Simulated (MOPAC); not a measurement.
**Excited-state calculation of C$_{2}$H$_{5}$Br$_{2}$NSi**

System: C$_{2}$H$_{5}$Br$_{2}$NSi.
Method: MNDO, closed shell, in an applied electric field, COSMO solvent thf (MOPAC 23.2.5).

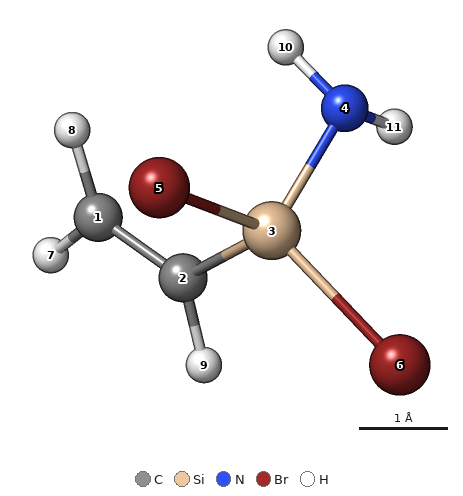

*The structure as given in the input (ball-and-stick view, seen at a tilt; atoms are numbered from 1 in the order of the input).*

Bond lengths as drawn: Br–Si 2.19 Å, C–C 1.34 Å, C–H 1.09 Å, C–Si 1.83 Å, H–N 1.02 Å and N–Si 1.69 Å.

Input (run.mop)
```
MNDO PECI C.I.=(3,1) MECI EPS=7.43 N**2=1.974 1SCF FIELD=(0.1,0,-0.5) AUX(PRECISION=6) THREADS=1


C    0.000000  1    0.000000  1    0.000000  1     0   0   0
C    1.340899  1    0.000000  1    0.000000  1     1   0   0
Si   1.826496  1  127.249953  1    0.000000  1     2   1   0
N    1.693565  1  107.983309  1  300.153391  1     3   2   1
Br   2.187424  1  110.013445  1   58.183408  1     3   2   1
Br   2.185861  1  110.372541  1  181.883319  1     3   2   1
H    1.087661  1  120.564922  1  180.393486  1     1   2   3
H    1.087833  1  122.802300  1  359.395440  1     1   2   3
H    1.085557  1  118.983060  1  179.843284  1     2   1   3
H    1.015574  1  108.674277  1   56.795817  1     4   3   2
H    1.015793  1  108.765105  1  301.554172  1     4   3   2
```

Run as:
```bash
obabel -:"C=C[Si](N)(Br)Br" --gen3d -omopin -xk "MNDO PECI C.I.=(3,1) MECI EPS=7.43 N**2=1.974 1SCF FIELD=(0.1,0,-0.5) AUX(PRECISION=6) THREADS=1" -O run.mop
mopac run.mop
```

The program's output
```
MOPAC v23.2.5
MNDO CALCULATION RESULTS

 *  MNDO       - The MNDO Hamiltonian to be used
 *  FIELD      - AN EXTERNAL ELECTRIC FIELD IS TO BE USED
 *  C.I.=(N,M) - 1 DOUBLY FILLED LEVELS USED IN A C.I. INVOLVING 3 M.O.'S
 *  EPS=7.43   - USE COSMO IMPLICIT SOLVATION MODEL
 *  N**2=1.974 - USED IN COSMO-CI
 *  1SCF       - DO 1 SCF AND THEN STOP
 *  PECI       - SINGLE AND PAIRED ELECTRON EXCITATIONS ONLY
 *  THREADS=1  - MULTI-THREADING NOT USED
 *  AUX        - OUTPUT AUXILIARY INFORMATION
 *  MECI       - M.E.C.I. WORKING TO BE PRINTED
MNDO PECI C.I.=(3,1) MECI EPS=7.43 N**2=1.974 1SCF FIELD=(0.1,0,-0.5) AUX(PRECISION=6) THREADS=1

  ATOM    CHEMICAL      BOND LENGTH      BOND ANGLE     TWIST ANGLE
 NUMBER    SYMBOL       (ANGSTROMS)      (DEGREES)       (DEGREES)
   (I)                     NA:I           NB:NA:I       NC:NB:NA:I       NA    NB    NC
     1       C          0.00000000  *    0.0000000  *    0.0000000  *     0     0     0
     2       C          1.34089900  *    0.0000000  *    0.0000000  *     1     0     0
     3      Si          1.82649600  *  127.2499530  *    0.0000000  *     2     1     0
     4       N          1.69356500  *  107.9833090  *  -59.8466090  *     3     2     1
     5      Br          2.18742400  *  110.0134450  *   58.1834080  *     3     2     1
     6      Br          2.18586100  *  110.3725410  * -178.1166810  *     3     2     1
     7       H          1.08766100  *  120.5649220  * -179.6065140  *     1     2     3
     8       H          1.08783300  *  122.8023000  *   -0.6045600  *     1     2     3
     9       H          1.08555700  *  118.9830600  *  179.8432840  *     2     1     3
    10       H          1.01557400  *  108.6742770  *   56.7958170  *     4     3     2
    11       H          1.01579300  *  108.7651050  *  -58.4458280  *     4     3     2

          CARTESIAN COORDINATES

    NO.       ATOM           X           Y           Z

     1         C          0.0000      0.0000      0.0000
     2         C          1.3409      0.0000      0.0000
     3        Si          2.4465      1.4539      0.0000
     4         N          2.1189      2.3599     -1.3929
     5        Br          2.0371      2.7057      1.7465
     6        Br          4.5373      0.8200     -0.0673
     7         H         -0.5531     -0.9365      0.0064
     8         H         -0.5893      0.9143      0.0096
     9         H          1.8669     -0.9496      0.0026
    10         H          1.1335      2.6057     -1.3966
    11         H          2.2679      1.7719     -2.2077

           Empirical Formula: C2 H5 N Si Br2  =    11 atoms

      MOLECULAR POINT GROUP   :   C1

      RHF CALCULATION, NO. OF DOUBLY OCCUPIED LEVELS = 18

          THE ELECTRIC FIELD IS   0.10000   0.00000  -0.50000 VOLTS/ANGSTROM

 -------------------------------------------------------------------------------
 MNDO PECI C.I.=(3,1) MECI EPS=7.43 N**2=1.974 1SCF FIELD=(0.1,0,-0.5) AUX(PRECISION=6) THREADS=1

     1SCF WAS SPECIFIED, SO BFGS WAS NOT USED
     SCF FIELD WAS ACHIEVED

                              MNDO CALCULATION

          FINAL HEAT OF FORMATION =        -40.14497 KCAL/MOL =    -167.96655 KJ/MOL
          VAN DER WAALS AREA      =        161.33 SQUARE ANGSTROMS

          DIELECTRIC ENERGY       =         -0.24957 EV
          COSMO AREA              =        161.33 SQUARE ANGSTROMS
          COSMO VOLUME            =        163.88 CUBIC ANGSTROMS

          IONIZATION POTENTIAL    =         10.795443 EV          STATE:   1 SINGLET A
          HOMO LUMO ENERGIES (EV) =        -10.795 -1.213
          NO. OF FILLED LEVELS    =         18
          MOLECULAR WEIGHT        =        230.9617         POINT GROUP:  C1

          MOLECULAR DIMENSIONS (Angstroms)

            Atom       Atom       Distance
            H     7   Br     6     5.38541
            H    11   Br     5     4.06935
            H    10    H     9     3.82676

          SCF CALCULATIONS        =          2

          WALL-CLOCK TIME         =      0.020 SECONDS
          COMPUTATION TIME        =      0.017 SECONDS

  ATOM    CHEMICAL      BOND LENGTH      BOND ANGLE     TWIST ANGLE
 NUMBER    SYMBOL       (ANGSTROMS)      (DEGREES)       (DEGREES)
   (I)                     NA:I           NB:NA:I       NC:NB:NA:I       NA    NB    NC
     1       C          0.00000000  *    0.0000000  *    0.0000000  *     0     0     0
     2       C          1.34089900  *    0.0000000  *    0.0000000  *     1     0     0
     3      Si          1.82649600  *  127.2499530  *    0.0000000  *     2     1     0
     4       N          1.69356500  *  107.9833090  *  -59.8466090  *     3     2     1
     5      Br          2.18742400  *  110.0134450  *   58.1834080  *     3     2     1
     6      Br          2.18586100  *  110.3725410  * -178.1166810  *     3     2     1
     7       H          1.08766100  *  120.5649220  * -179.6065140  *     1     2     3
     8       H          1.08783300  *  122.8023000  *   -0.6045600  *     1     2     3
     9       H          1.08555700  *  118.9830600  *  179.8432840  *     2     1     3
    10       H          1.01557400  *  108.6742770  *   56.7958170  *     4     3     2
    11       H          1.01579300  *  108.7651050  *  -58.4458280  *     4     3     2

                             CARTESIAN COORDINATES

   1    C        0.000000000     0.000000000     0.000000000
   2    C        1.340899000     0.000000000     0.000000000
   3   Si        2.446464855     1.453895381     0.000000000
   4    N        2.118873006     2.359872808    -1.392857096
   5   Br        2.037075075     2.705683284     1.746496724
   6   Br        4.537295616     0.819955361    -0.067343116
   7    H       -0.553091228    -0.936512241     0.006431717
   8    H       -0.589324773     0.914321533     0.009647879
   9    H        1.866906741    -0.949601554     0.002597366
  10    H        1.133511534     2.605717273    -1.396574569
  11    H        2.267880537     1.771895385    -2.207666720

           Empirical Formula: C2 H5 N Si Br2  =    11 atoms

      MOLECULAR POINT GROUP   :   C1

                  EIGENVALUES
 -37.09164 -33.73117 -26.00910 -25.21935 -23.08075 -18.39796 -18.27788 -16.13370
 -15.62372 -14.41847 -13.43410 -13.13667 -12.59225 -12.39734 -11.89543 -11.68130
 -11.40014 -10.79544  -1.21319  -0.78412   0.54611   1.43356   1.68475   3.80737
   3.91872   4.53214   4.67798   4.98152   6.05894

              NET ATOMIC CHARGES AND DIPOLE CONTRIBUTIONS

  ATOM NO.   TYPE          CHARGE      No. of ELECS.   s-Pop       p-Pop
    1          C           0.067818        3.9322     1.23585     2.69633
    2          C          -0.519731        4.5197     1.27740     3.24233
    3         Si           1.397610        2.6024     0.99588     1.60651
    4          N          -0.607625        5.6076     1.62933     3.97830
    5         Br          -0.322691        7.3227     1.99172     5.33097
    6         Br          -0.437624        7.4376     1.99007     5.44756
    7          H           0.055872        0.9441     0.94413
    8          H           0.052601        0.9474     0.94740
    9          H           0.067646        0.9324     0.93235
   10          H           0.138843        0.8612     0.86116
   11          H           0.107281        0.8927     0.89272
 DIPOLE           X         Y         Z       TOTAL
 POINT-CHG.    -3.569    -0.723    -0.564     3.685
 HYBRID        -0.855    -1.080    -0.514     1.470
 SUM           -4.424    -1.802    -1.078     4.897

          ATOMIC ORBITAL ELECTRON POPULATIONS

     Atom    s        px        py        pz
    1  C   1.23585   0.91144   0.94173   0.84316
    2  C   1.27740   1.01105   1.08518   1.14611
    3 Si   0.99588   0.49311   0.55604   0.55737
    4  N   1.62933   1.26456   1.53288   1.18086
    5 Br   1.99172   1.95635   1.79202   1.58260
    6 Br   1.99007   1.51475   1.94284   1.98997
    7  H   0.94413
    8  H   0.94740
    9  H   0.93235
   10  H   0.86116
   11  H   0.89272

          MULTI-ELECTRON CONFIGURATION INTERACTION CALCULATION

          COMPONENT OF SPIN  =  0.0

           NO OF CONFIGURATIONS CONSIDERED = 7

 CONFIGURATIONS CONSIDERED IN C.I.
 M.O. NUMBER :        18  19  20
          ENERGY

              1        1   0   0
          0.0000       1   0   0

              2        1   0   0
          5.0681       0   1   0

              3        1   0   0
          4.9682       0   0   1

              4        0   1   0
          5.0681       1   0   0

              5        0   1   0
         18.0039       0   1   0

              6        0   0   1
          4.9682       1   0   0

              7        0   0   1
         15.7144       0   0   1

  STATE       ENERGY (EV)        Q.N.  SPIN   SYMMETRY              POLARIZATION
         ABSOLUTE     RELATIVE                                X           Y           Z

    1+   -0.000684    0.000000     1+  SINGLET     A
    2     4.444854    4.445538     1   TRIPLET     A
    3     4.497226    4.497910     2   SINGLET     A         0.0360      0.0148      0.0067
    4     4.636606    4.637291     2   TRIPLET     A
    5     4.772807    4.773492     3   SINGLET     A         0.0354      0.0470      0.0154
    6    14.054656   14.055341     4   SINGLET     A         0.0003      0.0002      0.0001
    7    16.261225   16.261909     5   SINGLET     A
           The "+" symbol indicates the root used.

 *                    *
 * JOB ENDED NORMALLY *
 *                    *

 TOTAL JOB TIME:             0.03 SECONDS

 == MOPAC DONE ==
```

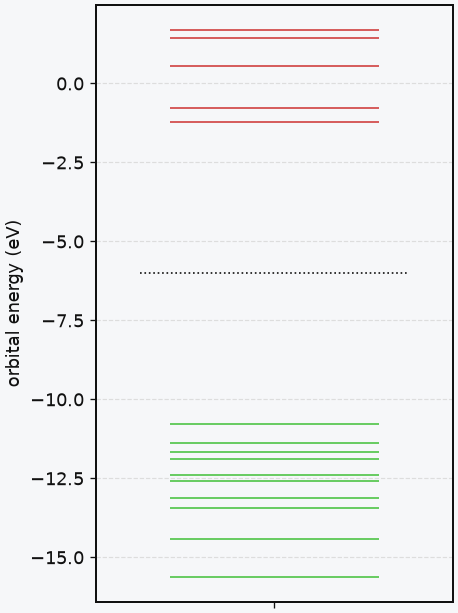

*Orbital energies near the frontier; the dotted line parts filled from empty levels, and levels within 0.02 eV of each other stand side by side.*

Highest filled −10.80 eV, lowest empty −1.21 eV, 9.59 eV apart.

Results in brief

```tsv
quantity	value
outcome	converged
heat of formation	−40.14 kcal/mol
basis functions	29
HOMO	−10.79 eV
LUMO	−1.21 eV
dipole moment	4.90 D
hardware	1 thread of Arm Neoverse N1, 90 GiB of memory available, shared host
peak memory	0.12 GiB
```

Settings chosen away from the usual ones: field. MOPAC's energies along a path are heats of formation.
